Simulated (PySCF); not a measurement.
# AcC (quartet): what the fields show

```xyz
2

Ac    0.0000    0.0000   -0.1112
C     0.0000    0.0000    2.1038
```

Method: PBE0/ANO-RCC-VDZP, spin-free X2C-1e, Gaussian nucleus, at a bond length of 2.215 Å in PySCF 2.14.0.

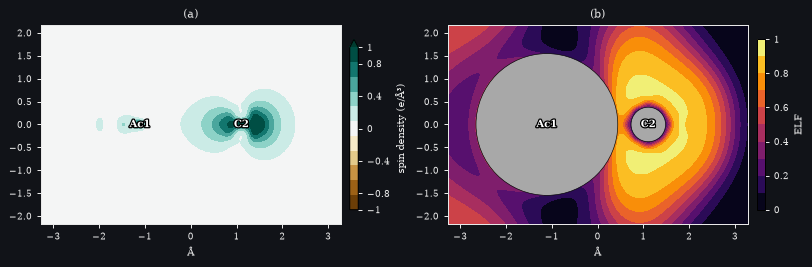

Figure 1. (a) spin density (α minus β); (b) electron localisation function on a plane that holds the molecular axis. Grey discs cover the atomic cores in the ELF map.

What do the fields say about this system?

- The plane passes through Ac and C nuclei.
- C–Ac (2.21 Å): the ELF peaks at about 0.80 in the valence shell of C, 0.6 Å from its nucleus, and is about 0.40 at the midpoint.
- The unpaired spin (3 electrons) lies mostly on C2 (about 1.5) and Ac1 (about 1.5), in electrons by Hirshfeld's partition.

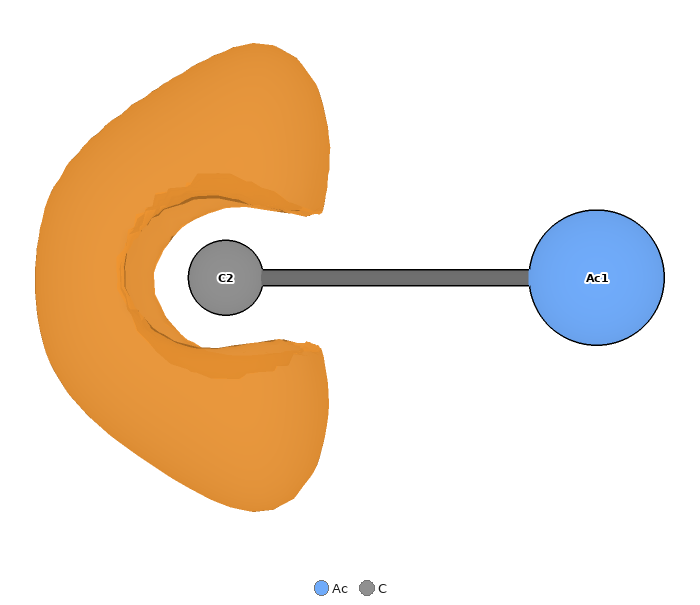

Figure 2. Isosurface of the ELF at 0.85 (orange), seen from one side. Core shells and regions of very low density are left out.

Identify the bonds, lone pairs and shells in this picture.

The surface consists of one region wrapped around C (its valence shell).

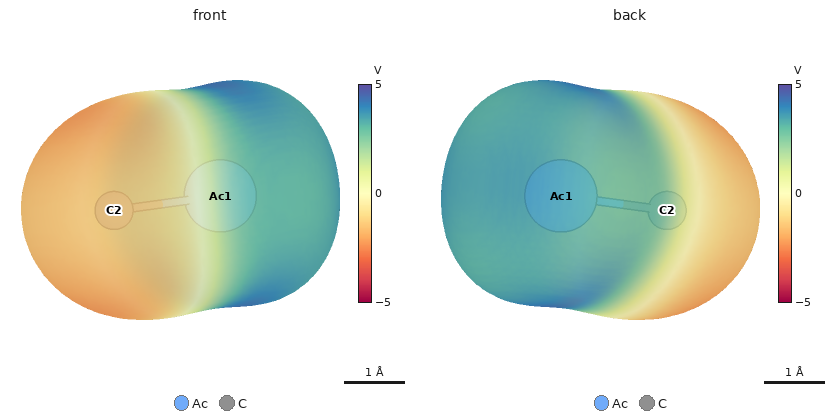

Figure 3. The electrostatic potential painted on the density surface at 0.004 e/bohr³, seen from the front and from behind; the colour scale runs from red (negative) to blue (positive).

Which sites attract a positive test charge, and which a negative one?

A positive charge is drawn to the negative regions and a negative charge to the positive ones. The most negative region (about −2.2 V) lies over C2, the most positive (about +4.3 V) over Ac1.
